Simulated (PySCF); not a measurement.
**Geometry relaxation of SiH$_{10}$O$_{4}$**

SiH$_{10}$O$_{4}$, SMILES O[SiH3].O.O.O, computed with PBE0-D3(BJ)/def2-SVPD geometry optimisation, gas phase (PySCF 2.14.0).

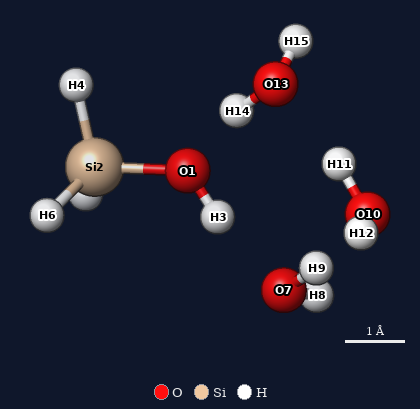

*The input geometry (ball-and-stick view, seen at a tilt; atoms are numbered from 1 in the order of the input).*

Bond lengths as drawn: H–O 0.94 to 0.99 Å, H–Si 1.44 to 1.47 Å and O–Si 1.64 Å.

**Results in brief**

```csv
quantity,value
outcome,converged
total energy,−595.741045 hartree
dipole moment,1.08 D
point group,C1
hardware,"1 CPU thread, shared host"
wall time,2.7 min
peak memory,0.87 GiB
```

**Input**
```
{"job": {"xc": "PBE0", "basis": "def2-SVPD", "d3": "d3bj", "grid": 2, "kind": "geom", "shake": 0.01}, "charge": 0, "multiplicity": 1, "parts": [{"atoms": "0-5", "charge": 0, "multiplicity": 1}, {"atoms": "6-8", "charge": 0, "multiplicity": 1}, {"atoms": "9-11", "charge": 0, "multiplicity": 1}, {"atoms": "12-14", "charge": 0, "multiplicity": 1}]}
O     -0.418608    -0.423867    -0.191612
Si    -0.916144     0.793324     0.790544
H      0.253352    -1.038389     0.034293
H     -1.914348     1.449890    -0.007659
H     -1.451727     0.239129     2.026232
H      0.200714     1.704004     1.077976
O      1.435731    -2.234115     0.150661
H      1.082959    -3.067383     0.435223
H      1.648364    -2.340873    -0.783732
O      1.782173    -2.405799    -2.490209
H      1.036630    -1.810704    -2.744260
H      2.587549    -1.992973    -2.834110
O     -0.278932    -0.665772    -2.897362
H     -0.377516    -0.435241    -1.938634
H     -1.107048    -1.010994    -3.184490
```

The first line tells a small driver script what to run in PySCF; the rest is the geometry in Å.

Run as:
```bash
OMP_NUM_THREADS=1 python <driver script> task.json out
```

**The program's output**
```
step   0  E = -595.73366185  max force = 0.034316
step   1  E = -595.74086603  max force = 0.002260
step   2  E = -595.74096992  max force = 0.002351
step   3  E = -595.74101944  max force = 0.000943
step   4  E = -595.74103757  max force = 0.000381
step   5  E = -595.74104486  max force = 0.000322
optimisation converged
```

**Trajectory as extended XYZ (Å, eV, eV/Å), 6 frames, from step=0 to step=5**
```
15
Properties=species:S:1:pos:R:3:forces:R:3 step=0 energy=-16210.73864
O    -0.4186   -0.4239   -0.1916   -1.4433   0.8602  -1.4610
Si   -0.9161    0.7933    0.7905    0.4701   0.0960   0.2449
H     0.2534   -1.0384    0.0343    1.7646  -1.6517   0.7234
H    -1.9143    1.4499   -0.0077   -0.8432   0.6305  -0.3910
H    -1.4517    0.2391    2.0262   -0.3222  -0.1341   0.6586
H     0.2007    1.7040    1.0780    0.2874   0.3523   0.1992
O     1.4357   -2.2341    0.1507    0.0081   0.6382   0.8700
H     1.0830   -3.0674    0.4352   -0.1876  -0.5863   0.2076
H     1.6484   -2.3409   -0.7837    0.2969  -0.2066  -0.9848
O     1.7822   -2.4058   -2.4902    0.2339   0.2547  -0.1201
H     1.0366   -1.8107   -2.7443    0.1214  -0.0222  -0.1066
H     2.5875   -1.9930   -2.8341   -0.3827  -0.1591   0.0878
O    -0.2789   -0.6658   -2.8974    1.0642   0.4571   0.6874
H    -0.3775   -0.4352   -1.9386   -0.1395  -0.1794  -0.3744
H    -1.1071   -1.0110   -3.1845   -0.9279  -0.3494  -0.2409
15
Properties=species:S:1:pos:R:3:forces:R:3 step=1 energy=-16210.93467
O    -0.4695   -0.3687   -0.2730   -0.1027   0.1077  -0.0018
Si   -0.9679    0.8783    0.7335    0.0661  -0.0966   0.0624
H     0.2355   -0.9952    0.0247    0.0710  -0.0424   0.0682
H    -2.0341    1.6110    0.0048   -0.0358   0.0241  -0.0890
H    -1.5329    0.3421    2.0087    0.0303  -0.0194   0.0001
H     0.1542    1.8089    1.0588    0.0046  -0.0234  -0.0175
O     1.4934   -2.1025    0.2052   -0.0436  -0.0378  -0.1162
H     1.2673   -2.9645    0.5648    0.0078   0.0375   0.0183
H     1.7254   -2.2670   -0.7418    0.0071   0.0257   0.0459
O     1.8083   -2.4017   -2.4606   -0.0680   0.0370   0.0466
H     1.0495   -1.8480   -2.7598   -0.0443  -0.0267   0.0049
H     2.5734   -2.0649   -2.9299    0.0932   0.0021  -0.0197
O    -0.3185   -0.8037   -2.9228   -0.1115  -0.0906  -0.0523
H    -0.4843   -0.5755   -1.9816    0.0264   0.0779   0.0604
H    -1.1472   -1.1681   -3.2478    0.0994   0.0248  -0.0103
15
Properties=species:S:1:pos:R:3:forces:R:3 step=2 energy=-16210.93750
O    -0.4638   -0.3807   -0.2616   -0.1209   0.1208  -0.0134
Si   -0.9632    0.8685    0.7378    0.0065  -0.0402  -0.0058
H     0.2434   -1.0017    0.0463    0.0767  -0.0688  -0.0344
H    -2.0262    1.5978   -0.0080    0.0074  -0.0020  -0.0123
H    -1.5255    0.3341    2.0145    0.0098   0.0004   0.0067
H     0.1619    1.7966    1.0561    0.0046   0.0022   0.0023
O     1.4839   -2.0957    0.1879   -0.0101  -0.0642   0.0667
H     1.2604   -2.9520    0.5621    0.0175   0.0284   0.0101
H     1.7240   -2.2706   -0.7539   -0.0146   0.0348  -0.0446
O     1.8033   -2.3950   -2.4524    0.0471   0.0085  -0.0250
H     1.0417   -1.8493   -2.7600   -0.0210   0.0108   0.0146
H     2.5745   -2.0625   -2.9183   -0.0156  -0.0166   0.0147
O    -0.3176   -0.8059   -2.9224   -0.0267  -0.0102   0.0112
H    -0.4816   -0.5571   -1.9845    0.0216  -0.0162   0.0030
H    -1.1419   -1.1768   -3.2467    0.0179   0.0123   0.0061
15
Properties=species:S:1:pos:R:3:forces:R:3 step=3 energy=-16210.93885
O    -0.4742   -0.3759   -0.2748    0.0110  -0.0186  -0.0158
Si   -0.9619    0.8648    0.7378   -0.0286   0.0252  -0.0295
H     0.2387   -1.0006    0.0189   -0.0018  -0.0186   0.0218
H    -2.0248    1.5981   -0.0079    0.0179  -0.0056   0.0313
H    -1.5171    0.3260    2.0159    0.0063  -0.0006  -0.0030
H     0.1676    1.7888    1.0524    0.0047   0.0019   0.0081
O     1.4789   -2.0964    0.1897   -0.0298   0.0318   0.0275
H     1.2653   -2.9544    0.5640    0.0045   0.0042  -0.0023
H     1.7135   -2.2616   -0.7554    0.0217  -0.0230  -0.0283
O     1.8043   -2.3920   -2.4493    0.0444   0.0032  -0.0055
H     1.0394   -1.8491   -2.7546    0.0024   0.0158  -0.0183
H     2.5759   -2.0613   -2.9166   -0.0468  -0.0095   0.0201
O    -0.3161   -0.8093   -2.9198    0.0485   0.0024  -0.0008
H    -0.4745   -0.5561   -1.9816   -0.0312  -0.0088  -0.0163
H    -1.1408   -1.1781   -3.2432   -0.0233   0.0001   0.0112
15
Properties=species:S:1:pos:R:3:forces:R:3 step=4 energy=-16210.93934
O    -0.4750   -0.3786   -0.2757   -0.0124   0.0017  -0.0069
Si   -0.9601    0.8640    0.7366   -0.0028   0.0012  -0.0085
H     0.2347   -1.0066    0.0199    0.0081  -0.0049   0.0116
H    -2.0227    1.6006   -0.0037    0.0042   0.0011   0.0092
H    -1.5144    0.3248    2.0147    0.0036  -0.0019   0.0018
H     0.1705    1.7865    1.0531    0.0035  -0.0027   0.0005
O     1.4774   -2.0934    0.1895   -0.0196   0.0072   0.0035
H     1.2642   -2.9505    0.5662    0.0057  -0.0002   0.0053
H     1.7147   -2.2632   -0.7549    0.0078  -0.0013  -0.0102
O     1.8042   -2.3909   -2.4497    0.0102  -0.0031   0.0053
H     1.0412   -1.8460   -2.7571   -0.0063   0.0045  -0.0012
H     2.5756   -2.0612   -2.9162    0.0016   0.0004   0.0003
O    -0.3151   -0.8106   -2.9196    0.0087  -0.0025  -0.0117
H    -0.4785   -0.5593   -1.9820   -0.0045   0.0022   0.0053
H    -1.1402   -1.1779   -3.2442   -0.0078  -0.0017  -0.0043
15
Properties=species:S:1:pos:R:3:forces:R:3 step=5 energy=-16210.93954
O    -0.4782   -0.3812   -0.2762   -0.0130   0.0020  -0.0099
Si   -0.9581    0.8624    0.7372    0.0094  -0.0059   0.0053
H     0.2311   -1.0103    0.0200    0.0018   0.0039   0.0015
H    -2.0204    1.6034    0.0024   -0.0030   0.0037   0.0002
H    -1.5095    0.3225    2.0162    0.0002  -0.0001   0.0038
H     0.1758    1.7813    1.0528    0.0026  -0.0021  -0.0020
O     1.4731   -2.0907    0.1884   -0.0090  -0.0043  -0.0078
H     1.2642   -2.9475    0.5682    0.0057  -0.0010   0.0049
H     1.7128   -2.2624   -0.7555    0.0046   0.0042   0.0060
O     1.8063   -2.3897   -2.4483   -0.0165   0.0025   0.0072
H     1.0426   -1.8450   -2.7556    0.0036  -0.0071  -0.0018
H     2.5770   -2.0602   -2.9155    0.0138   0.0055  -0.0052
O    -0.3154   -0.8122   -2.9221   -0.0007  -0.0008   0.0053
H    -0.4798   -0.5608   -1.9846    0.0009   0.0017  -0.0007
H    -1.1412   -1.1782   -3.2469   -0.0002  -0.0024  -0.0069
```

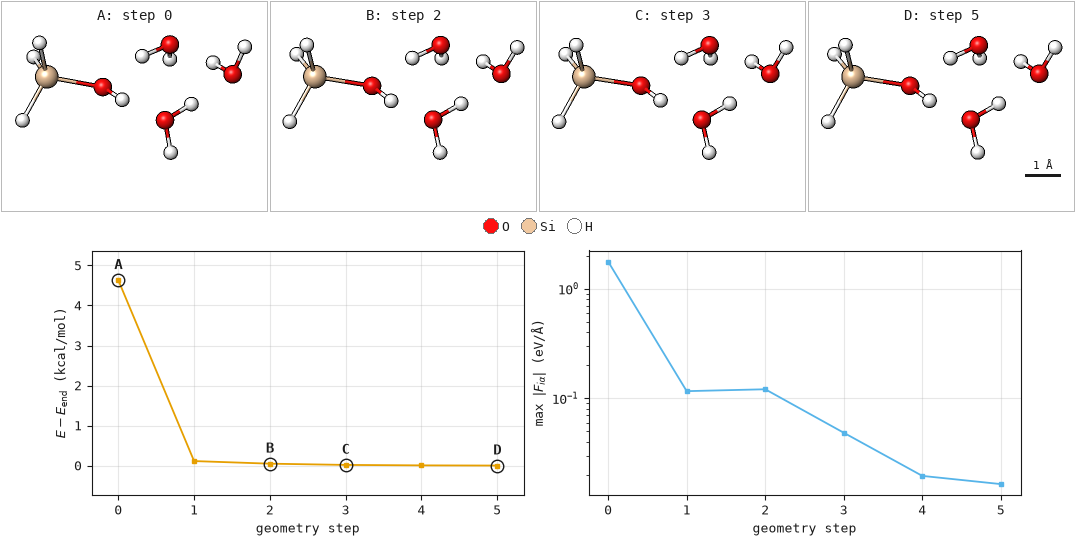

*Frames of the relaxation (ball-and-stick view, seen at a tilt) above the curves, on which the letters mark them (steps are counted from 0).*

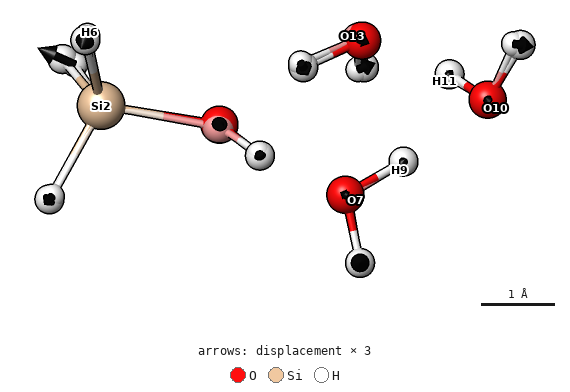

*Start (faint) and end (solid) with the displacements as black arrows, magnified 3 times (ball-and-stick view, seen at a tilt). The two geometries are laid on each other by the best rigid fit.*

H4 moves most after the best rigid fit: 0.20 Å. By element the largest moves are H 0.20 Å, O 0.08 Å, Si 0.02 Å. Among the contacts that change: O1–H3 0.938 → 0.993 Å, Si2–H4 1.437 → 1.489 Å, Si2–H5 1.456 → 1.494 Å, O1–Si2 1.641 → 1.674 Å. Among the angles that change: Si2–O1–H3 124.0° → 119.6°, O1–Si2–H4 102.5° → 106.0°, H4–Si2–H5 112.9° → 109.8°. Over 5 geometry steps the energy falls by 4.63 kcal/mol. The largest force component goes from 1.8 to 0.017 eV/Å. (Atoms are counted from 1 in the order of the input.)

Hardware used: one thread of Intel Xeon Platinum 8175M. The machine was shared with other jobs.
